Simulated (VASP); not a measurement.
# How smearing and PAW data sets change a VASP run on Aluminum

A convergence test on Aluminum: the smearing and PAW data sets. The series runs use PBEsol. The smearing tried: ISMEAR = -1, SIGMA = 0.01; ISMEAR = -1, SIGMA = 0.05; ISMEAR = -1, SIGMA = 0.1; ISMEAR = -1, SIGMA = 0.2; ISMEAR = -1, SIGMA = 0.5; ISMEAR = 1, SIGMA = 0.01; ISMEAR = 1, SIGMA = 0.05; ISMEAR = 1, SIGMA = 0.1; ISMEAR = 1, SIGMA = 0.2; ISMEAR = 1, SIGMA = 0.5; ISMEAR = -5. The PAW data sets tried: minimal 64: Al; recommended 54: Al; gw 64: Al_GW. The start is a cell from a database of measured crystal structures.

Calculated with VASP 6.6.1; PBEsol; plane waves and PAW (Al), in the first sound run; inputs show where later runs differ.

### Step 1. Set-up

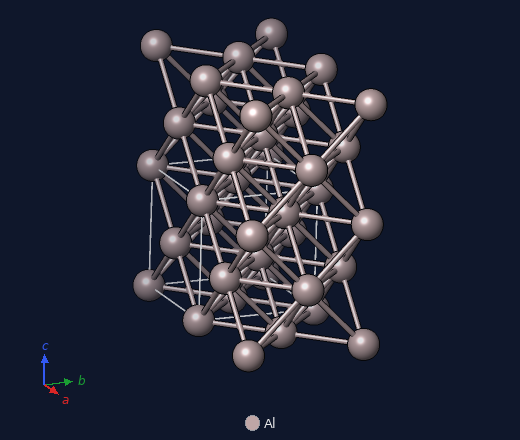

Start, viewed slightly off an axis; aluminium light grey. 2×1×2 cells are drawn. This picture shows the conventional cell, with its axes. Some periodic images of atoms are drawn too.

Coordinates:

```xyz
1
Lattice="0.0000 2.0248 2.0248 2.0248 0.0000 2.0248 2.0248 2.0248 0.0000" Properties=species:S:1:pos:R:3 pbc="T T T"
Al    0.0000    0.0000    0.0000
```

### Step 2. Smearing: ISMEAR = -1, SIGMA = 0.01

Smearing steadies the sum over the Fermi surface at the price of an entropy term. PBEsol restores the gradient expansion of exchange and is tuned for the cells of solids.

INCAR reads:

```
SYSTEM = Al
PREC = Accurate
ENCUT = 400
EDIFF = 1E-06
NELM = 100
ISMEAR = -1
SIGMA = 0.01
LREAL = .FALSE.
ALGO = Normal
GGA = PS
NBANDS = 7
LORBIT = 11
LWAVE = .FALSE.
LCHARG = .FALSE.
KPAR = 2
ISIF = 2
```

POSCAR reads:

```
Al
1.0
    0.0000000000      2.0248050000      2.0248050000
    2.0248050000      0.0000000000      2.0248050000
    2.0248050000      2.0248050000      0.0000000000
Al
1
Direct
    0.0000000000      0.0000000000      0.0000000000
```

KPOINTS reads:

```
Automatic mesh
0
Gamma
11 11 11
0 0 0
```

The projector-augmented-wave data sets are Al (PBE family, release 64).

Run with:

```
> mpirun -np 2 vasp_std
```

Output:

```text
[banner, memory and clock lines left out]
running    2 mpi-ranks, on    1 nodes
 distrk:  each k-point on    1 cores,    2 groups
 distr:  one band on    1 cores,    1 groups

 POSCAR found type information on POSCAR Al
 POSCAR found :  1 types and       1 ions
|                                                                             |
|               ----> ADVICE to this user running VASP <----                  |
|                                                                             |
|     You enforced a specific xc type in the INCAR file but a different       |
|     [... a line on the potential file left out ...]
|     I HOPE YOU KNOW WHAT YOU ARE DOING!                                     |
|                                                                             |

 LDA part: xc-table for (Slater+PW92), standard interpolation
 POSCAR, INCAR and KPOINTS ok, starting setup
 FFT: planning ... GRIDC
 FFT: planning ... GRID_SOFT
 FFT: planning ... GRID
 WAVECAR not read
 entering main loop
       N       E                     dE             d eps       ncg     rms          rms(c)
DAV:   1    -0.321250918780E+01   -0.32125E+01   -0.73354E+02   868   0.177E+02
DAV:   2    -0.412037100531E+01   -0.90786E+00   -0.90180E+00  1169   0.177E+01
DAV:   3    -0.412473501779E+01   -0.43640E-02   -0.43640E-02  1022   0.127E+00
DAV:   4    -0.412474367444E+01   -0.86566E-05   -0.86567E-05  1232   0.468E-02
DAV:   5    -0.412474368421E+01   -0.97733E-08   -0.93054E-08  1071   0.124E-03    0.138E+00
DAV:   6    -0.410776694707E+01    0.16977E-01   -0.22959E-03  1071   0.224E-01    0.785E-01
DAV:   7    -0.409632865047E+01    0.11438E-01   -0.62471E-03  1001   0.356E-01    0.166E-01
DAV:   8    -0.409631311912E+01    0.15531E-04   -0.23073E-05  1155   0.361E-02    0.105E-02
DAV:   9    -0.409631235732E+01    0.76180E-06   -0.39783E-07  1064   0.315E-03
   1 F= -.40963124E+01 E0= -.40960553E+01  d E =-.514127E-03
```

The job ended after 1.8 s (2 MPI ranks of Intel Xeon 6975P-C (Granite Rapids), shared host; peak memory 0.21 GiB; 2.6 s of CPU time).

The logs omit lines about the potential files and the build; timing stands in the text.

OUTCAR, selected parts (step 2):

```text
ion  position               nearest neighbor table
   1  0.000  0.000  0.000-

  LATTYP: Found a face centered cubic cell.
 ALAT       =     4.0496100000

 Subroutine GETGRP returns: Found 48 space group operations
 (whereof 48 operations were pure point group operations)

The static configuration has the point symmetry O_h .

 Found     56 irreducible k-points:

   k-points           NKPTS =     56   k-points in BZ     NKDIM =     56   number of bands    NBANDS=      7

   dimension x,y,z NGX =    20 NGY =   20 NGZ =   20
   dimension x,y,z NGXF=    40 NGYF=   40 NGZF=   40

   ENCUT  =  400.0 eV  29.40 Ry    5.42 a.u.   4.67  4.67  4.67*2*pi/ulx,y,z

   NELECT =       3.0000    total number of electrons

 k-points in reciprocal lattice and weights: Automatic mesh
   0.00000000  0.00000000  0.00000000       0.001
   0.09090909  0.00000000  0.00000000       0.006
   0.18181818  0.00000000  0.00000000       0.006
   0.27272727  0.00000000  0.00000000       0.006
   0.36363636  0.00000000  0.00000000       0.006
   0.45454545  0.00000000  0.00000000       0.006
   0.09090909  0.09090909  0.00000000       0.005
   0.18181818  0.09090909  0.00000000       0.018
   0.27272727  0.09090909  0.00000000       0.018
[...]
-0.36363636  0.45454545  0.18181818       0.018
  -0.27272727  0.45454545  0.18181818       0.018

 average (electrostatic) potential at core
       1 -72.3917

 E-fermi :   7.9037

 k-point     1 :       0.0000    0.0000    0.0000
  band No.  band energies     occupation
      1      -3.2017      2.00000
      2      20.4485      0.00000
      3      20.4485      0.00000
      4      20.4485      0.00000
      5      21.8911      0.00000
      6      21.8911      0.00000
    ...

 k-point     2 :       0.0909    0.0000    0.0000
  band No.  band energies     occupation
      1      -2.9781      2.00000
      2      17.5351      0.00000
      3      19.8016      0.00000
      4      19.8016      0.00000
      5      22.5787      0.00000
      6      22.8759      0.00000
    ...

 k-point     3 :       0.1818    0.0000    0.0000
  band No.  band energies     occupation
      1      -2.3094      2.00000
      2      13.8981      0.00000
      3      19.0695      0.00000
      4      19.0695      0.00000
      5      22.3525      0.00000
      6      23.6948      0.00000
    ...

  Total       -0.2036204     -0.2036204     -0.2036204      0.0000000      0.0000000      0.0000000
  in kB      -19.6495313    -19.6495313    -19.6495313      0.0000000      0.0000000      0.0000000
  external PRESSURE =     -19.6495313 kB  Pullay stress =       0.0000000 kB

  energy-cutoff  :      400.00
  volume of cell :       16.60
      direct lattice vectors                 reciprocal lattice vectors
     0.000000000  2.024805000  2.024805000    -0.246937359  0.246937359  0.246937359
     2.024805000  0.000000000  2.024805000     0.246937359 -0.246937359  0.246937359
     2.024805000  2.024805000  0.000000000     0.246937359  0.246937359 -0.246937359

 POSITION                                       TOTAL-FORCE (eV/Angst)
 -----------------------------------------------------------------------------------
      0.00000      0.00000      0.00000         0.000000      0.000000      0.000000
 -----------------------------------------------------------------------------------
    total drift:                                0.000000     -0.000000     -0.000000

  FREE ENERGIE OF THE ION-ELECTRON SYSTEM (eV)
  ---------------------------------------------------
  free  energy   TOTEN  =        -4.0963123573 eV

  energy  without entropy=       -4.0957982299  energy(sigma->0) =       -4.09605529

 total charge
# of ion       s       p       d       tot
------------------------------------------
    1        0.431   0.336   0.000   0.767

[... 3 further parts left out ...]
```

This run has no spin polarisation. Its electron count is odd, so without a moment it is a metal by construction. The k-mesh is coarse for a metal. The PAW data sets were made with PBE, which is usual practice but a small mismatch for other functionals.

Numbers from this step:

| Property | Result |
| --- | --- |
| SCF cycles | 9 |
| electrons | 3 |
| bands | 7 |
| irreducible k-points | 56 |
| symmetry operations | 48 |
| free energy (TOTEN) | -4.096 eV |
| energy at zero smearing | -4.096 eV |
| Fermi energy | 7.904 eV |
| pressure | -1.965 GPa |
| metallic | yes |

The series starts at -4.0961 eV an atom and -1.96 GPa, after 9 cycles in 1.8 s. The entropy term T·S comes to 0.51 meV an atom in size.

### Step 3. Smearing: ISMEAR = -1, SIGMA = 0.05

INCAR, as its differences from that of step 2:

```diff
@@ -6,3 +6,3 @@
 ISMEAR = -1
-SIGMA = 0.01
+SIGMA = 0.05
 LREAL = .FALSE.
```

POSCAR is that of step 2.

KPOINTS is that of step 2.

Run with:

```
> mpirun -np 2 vasp_std
```

Output:

```text
[banner, memory and clock lines left out]
running    2 mpi-ranks, on    1 nodes
[...]
[... a notice as in an earlier step ...]

 LDA part: xc-table for (Slater+PW92), standard interpolation
 POSCAR, INCAR and KPOINTS ok, starting setup
[...]
entering main loop
       N       E                     dE             d eps       ncg     rms          rms(c)
DAV:   1    -0.321626515883E+01   -0.32163E+01   -0.73354E+02   868   0.177E+02
DAV:   2    -0.412299649232E+01   -0.90673E+00   -0.90226E+00  1169   0.177E+01
DAV:   3    -0.412735739353E+01   -0.43609E-02   -0.43608E-02  1022   0.127E+00
DAV:   4    -0.412736605075E+01   -0.86572E-05   -0.86570E-05  1232   0.468E-02
DAV:   5    -0.412736606014E+01   -0.93872E-08   -0.93055E-08  1071   0.124E-03    0.138E+00
DAV:   6    -0.411051212132E+01    0.16854E-01   -0.22460E-03  1071   0.222E-01    0.785E-01
DAV:   7    -0.409913015695E+01    0.11382E-01   -0.61353E-03  1001   0.354E-01    0.166E-01
DAV:   8    -0.409911520658E+01    0.14950E-04   -0.22825E-05  1155   0.358E-02    0.957E-03
DAV:   9    -0.409911447904E+01    0.72755E-06   -0.37625E-07  1064   0.304E-03
   1 F= -.40991145E+01 E0= -.40971162E+01  d E =-.399656E-02
```

The job ended after 2 s (2 MPI ranks; peak memory 0.21 GiB; 2.7 s of CPU time).

OUTCAR, selected parts (step 3):

```text
  Total       -0.1967109     -0.1967109     -0.1967109      0.0000000      0.0000000     -0.0000000
  in kB      -18.9827653    -18.9827653    -18.9827653      0.0000000      0.0000000     -0.0000000
  external PRESSURE =     -18.9827653 kB  Pullay stress =       0.0000000 kB

 POSITION                                       TOTAL-FORCE (eV/Angst)
 -----------------------------------------------------------------------------------
      0.00000      0.00000      0.00000         0.000000      0.000000     -0.000000
 -----------------------------------------------------------------------------------
    total drift:                                0.000000      0.000000     -0.000000

  FREE ENERGIE OF THE ION-ELECTRON SYSTEM (eV)
  ---------------------------------------------------
  free  energy   TOTEN  =        -4.0991144790 eV

  energy  without entropy=       -4.0951179172  energy(sigma->0) =       -4.09711620

[... 2 parts as in an earlier step ...]

[... 1 further part left out ...]
[key lines of the parts left out:]
E-fermi :   7.8946
```

Against the run before the energy at zero width moves by -1.06 meV an atom and the pressure by +0.07 GPa, after 9 cycles in 2 s. The entropy term T·S comes to 4.00 meV an atom in size.

### Step 4. Smearing: ISMEAR = -1, SIGMA = 0.1

INCAR, as its differences from that of step 3:

```diff
@@ -6,3 +6,3 @@
 ISMEAR = -1
-SIGMA = 0.05
+SIGMA = 0.1
 LREAL = .FALSE.
```

POSCAR is that of step 3.

KPOINTS is that of step 3.

Run with:

```
> mpirun -np 2 vasp_std
```

Output:

```text
[... set-up lines as in an earlier step ...]
 entering main loop
       N       E                     dE             d eps       ncg     rms          rms(c)
DAV:   1    -0.322188166357E+01   -0.32219E+01   -0.73354E+02   868   0.177E+02
DAV:   2    -0.412802962941E+01   -0.90615E+00   -0.90131E+00  1169   0.177E+01
DAV:   3    -0.413239216396E+01   -0.43625E-02   -0.43620E-02  1022   0.127E+00
DAV:   4    -0.413240082256E+01   -0.86586E-05   -0.86581E-05  1232   0.468E-02
DAV:   5    -0.413240083149E+01   -0.89290E-08   -0.93089E-08  1071   0.124E-03    0.138E+00
DAV:   6    -0.411554859713E+01    0.16852E-01   -0.22447E-03  1071   0.222E-01    0.785E-01
DAV:   7    -0.410416489935E+01    0.11384E-01   -0.61366E-03  1001   0.354E-01    0.166E-01
DAV:   8    -0.410415016997E+01    0.14729E-04   -0.22849E-05  1155   0.358E-02    0.972E-03
DAV:   9    -0.410414943022E+01    0.73975E-06   -0.37962E-07  1064   0.305E-03
   1 F= -.41041494E+01 E0= -.40979420E+01  d E =-.124149E-01
```

Wall time 2 s (2 MPI ranks); peak memory 0.21 GiB; 2.9 s of CPU time.

Parts of OUTCAR (step 4):

```text
  Total       -0.1949003     -0.1949003     -0.1949003      0.0000000      0.0000000     -0.0000000
  in kB      -18.8080389    -18.8080389    -18.8080389      0.0000000      0.0000000     -0.0000000
  external PRESSURE =     -18.8080389 kB  Pullay stress =       0.0000000 kB

 POSITION                                       TOTAL-FORCE (eV/Angst)
 -----------------------------------------------------------------------------------
      0.00000      0.00000      0.00000         0.000000      0.000000      0.000000
 -----------------------------------------------------------------------------------
    total drift:                                0.000000      0.000000     -0.000000

  FREE ENERGIE OF THE ION-ELECTRON SYSTEM (eV)
  ---------------------------------------------------
  free  energy   TOTEN  =        -4.1041494302 eV

  energy  without entropy=       -4.0917344811  energy(sigma->0) =       -4.09794196

[... 2 parts as in an earlier step ...]

[... 1 further part left out ...]
[key lines of the parts left out:]
E-fermi :   7.9030
```

Against the run before the energy at zero width moves by -0.83 meV an atom and the pressure by +0.02 GPa, after 9 cycles in 2 s. The entropy term T·S comes to 12.41 meV an atom in size.

### Step 5. Smearing: ISMEAR = -1, SIGMA = 0.2

INCAR, as its differences from that of step 4:

```diff
@@ -6,3 +6,3 @@
 ISMEAR = -1
-SIGMA = 0.1
+SIGMA = 0.2
 LREAL = .FALSE.
```

POSCAR is that of step 4.

KPOINTS is that of step 4.

Run with:

```
> mpirun -np 2 vasp_std
```

Output:

```text
[... set-up lines as in an earlier step ...]
 entering main loop
       N       E                     dE             d eps       ncg     rms          rms(c)
DAV:   1    -0.323657889823E+01   -0.32366E+01   -0.73354E+02   868   0.177E+02
DAV:   2    -0.414605902464E+01   -0.90948E+00   -0.89923E+00  1169   0.177E+01
DAV:   3    -0.415048367262E+01   -0.44246E-02   -0.44222E-02  1022   0.128E+00
DAV:   4    -0.415049255099E+01   -0.88784E-05   -0.88787E-05  1232   0.473E-02
DAV:   5    -0.415049256117E+01   -0.10187E-07   -0.93993E-08  1071   0.124E-03    0.138E+00
DAV:   6    -0.413363668955E+01    0.16856E-01   -0.22504E-03  1071   0.222E-01    0.785E-01
DAV:   7    -0.412225384995E+01    0.11383E-01   -0.61498E-03  1001   0.354E-01    0.166E-01
DAV:   8    -0.412223920820E+01    0.14642E-04   -0.22884E-05  1155   0.358E-02    0.964E-03
DAV:   9    -0.412223845808E+01    0.75012E-06   -0.38513E-07  1064   0.306E-03
   1 F= -.41222385E+01 E0= -.40979281E+01  d E =-.486208E-01
```

The job ended after 2 s (2 MPI ranks; peak memory 0.21 GiB).

OUTCAR, selected parts (step 5):

```text
  Total       -0.1844788     -0.1844788     -0.1844788      0.0000000     -0.0000000      0.0000000
  in kB      -17.8023497    -17.8023497    -17.8023497      0.0000000     -0.0000000      0.0000000
  external PRESSURE =     -17.8023497 kB  Pullay stress =       0.0000000 kB

  FREE ENERGIE OF THE ION-ELECTRON SYSTEM (eV)
  ---------------------------------------------------
  free  energy   TOTEN  =        -4.1222384581 eV

  energy  without entropy=       -4.0736177052  energy(sigma->0) =       -4.09792808

[... 3 parts as in an earlier step ...]

[... 1 further part left out ...]
[key lines of the parts left out:]
E-fermi :   7.9159
```

Against the run before the energy at zero width moves by +0.01 meV an atom and the pressure by +0.10 GPa, after 9 cycles in 2 s. The entropy term T·S comes to 48.62 meV an atom in size.

### Step 6. Smearing: ISMEAR = -1, SIGMA = 0.5

INCAR, as its differences from that of step 5:

```diff
@@ -6,3 +6,3 @@
 ISMEAR = -1
-SIGMA = 0.2
+SIGMA = 0.5
 LREAL = .FALSE.
```

POSCAR is that of step 5.

KPOINTS is that of step 5.

Run with:

```
> mpirun -np 2 vasp_std
```

Output:

```text
[... set-up lines as in an earlier step ...]
 entering main loop
       N       E                     dE             d eps       ncg     rms          rms(c)
DAV:   1    -0.334048855484E+01   -0.33405E+01   -0.73354E+02   868   0.177E+02
DAV:   2    -0.428041755221E+01   -0.93993E+00   -0.90902E+00  1169   0.178E+01
DAV:   3    -0.428505582872E+01   -0.46383E-02   -0.46344E-02  1022   0.130E+00
DAV:   4    -0.428506550726E+01   -0.96785E-05   -0.96776E-05  1232   0.489E-02
DAV:   5    -0.428506551846E+01   -0.11192E-07   -0.11208E-07  1071   0.127E-03    0.137E+00
DAV:   6    -0.426836274664E+01    0.16703E-01   -0.22349E-03  1071   0.221E-01    0.782E-01
DAV:   7    -0.425709131545E+01    0.11271E-01   -0.61000E-03  1001   0.352E-01    0.164E-01
DAV:   8    -0.425707694470E+01    0.14371E-04   -0.22754E-05  1155   0.358E-02    0.923E-03
DAV:   9    -0.425707620699E+01    0.73771E-06   -0.37899E-07  1064   0.303E-03
   1 F= -.42570762E+01 E0= -.40927327E+01  d E =-.328687E+00
```

It took 2 s on 2 MPI ranks; peak memory 0.21 GiB; 2.8 s of CPU time.

From OUTCAR (step 6):

```text
  Total       -0.0861697     -0.0861697     -0.0861697      0.0000000     -0.0000000      0.0000000
  in kB       -8.3154442     -8.3154442     -8.3154442      0.0000000     -0.0000000      0.0000000
  external PRESSURE =      -8.3154442 kB  Pullay stress =       0.0000000 kB

 POSITION                                       TOTAL-FORCE (eV/Angst)
 -----------------------------------------------------------------------------------
      0.00000      0.00000      0.00000        -0.000000      0.000000     -0.000000
 -----------------------------------------------------------------------------------
    total drift:                                0.000000      0.000000     -0.000000

  FREE ENERGIE OF THE ION-ELECTRON SYSTEM (eV)
  ---------------------------------------------------
  free  energy   TOTEN  =        -4.2570762070 eV

  energy  without entropy=       -3.9283891560  energy(sigma->0) =       -4.09273268

[... 2 parts as in an earlier step ...]

[... 1 further part left out ...]
[key lines of the parts left out:]
E-fermi :   7.8689
```

Against the run before the energy at zero width moves by +5.20 meV an atom and the pressure by +0.95 GPa, after 9 cycles in 2 s. The entropy term T·S comes to 328.69 meV an atom in size.

### Step 7. Smearing: ISMEAR = 1, SIGMA = 0.01

INCAR, as its differences from that of step 6:

```diff
@@ -5,4 +5,4 @@
 NELM = 100
-ISMEAR = -1
-SIGMA = 0.5
+ISMEAR = 1
+SIGMA = 0.01
 LREAL = .FALSE.
```

POSCAR is that of step 6.

KPOINTS is that of step 6.

Run with:

```
> mpirun -np 2 vasp_std
```

Output:

```text
[... set-up lines as in an earlier step ...]
 entering main loop
       N       E                     dE             d eps       ncg     rms          rms(c)
DAV:   1    -0.321208336396E+01   -0.32121E+01   -0.73354E+02   868   0.177E+02
DAV:   2    -0.412009043504E+01   -0.90801E+00   -0.90164E+00  1169   0.177E+01
DAV:   3    -0.412445470736E+01   -0.43643E-02   -0.43643E-02  1022   0.127E+00
DAV:   4    -0.412446336450E+01   -0.86571E-05   -0.86565E-05  1232   0.468E-02
DAV:   5    -0.412446337383E+01   -0.93327E-08   -0.93054E-08  1071   0.124E-03    0.138E+00
DAV:   6    -0.410746942874E+01    0.16994E-01   -0.23017E-03  1071   0.224E-01    0.785E-01
DAV:   7    -0.409600708593E+01    0.11462E-01   -0.62778E-03  1001   0.357E-01    0.166E-01
DAV:   8    -0.409599197559E+01    0.15110E-04   -0.23102E-05  1155   0.360E-02    0.989E-03
DAV:   9    -0.409599123720E+01    0.73838E-06   -0.38118E-07  1064   0.306E-03
   1 F= -.40959912E+01 E0= -.40959752E+01  d E =-.482592E-04
```

Elapsed: 2 s, on 2 MPI ranks; peak memory 0.2 GiB.

OUTCAR, selected parts (step 7):

```text
  Total       -0.2062272     -0.2062272     -0.2062272      0.0000000      0.0000000     -0.0000000
  in kB      -19.9010908    -19.9010908    -19.9010908      0.0000000      0.0000000     -0.0000000
  external PRESSURE =     -19.9010908 kB  Pullay stress =       0.0000000 kB

  FREE ENERGIE OF THE ION-ELECTRON SYSTEM (eV)
  ---------------------------------------------------
  free  energy   TOTEN  =        -4.0959912372 eV

  energy  without entropy=       -4.0959429780  energy(sigma->0) =       -4.09597515

[... 3 parts as in an earlier step ...]

[... 1 further part left out ...]
[key lines of the parts left out:]
E-fermi :   7.9117
```

Against the first of the series the energy at zero width moves by +0.08 meV an atom and the pressure by -0.03 GPa, after 9 cycles in 2 s. The entropy term T·S comes to 0.05 meV an atom in size.

[end of part 1 of 2]

[Lines on the potential files, build, host, timing and source positions are cut from VASP's logs without a mark.]

[Logs are printed without paths, hosts, clocks, repeated set-up lines and the standing remarks that a program may print on its own settings, such as how far it seeks lower states.]

[Hosts, paths, dates, database ids (printed as entryN), source tags and the programs' standing remarks are cut or masked in the printed files.]

[A measured line is paired with the nearest computed mode of its activity, which favours agreement.]

[In band tables of VASP the shares of atoms and orbitals are scaled to a sum of 1 inside the atoms' spheres.]
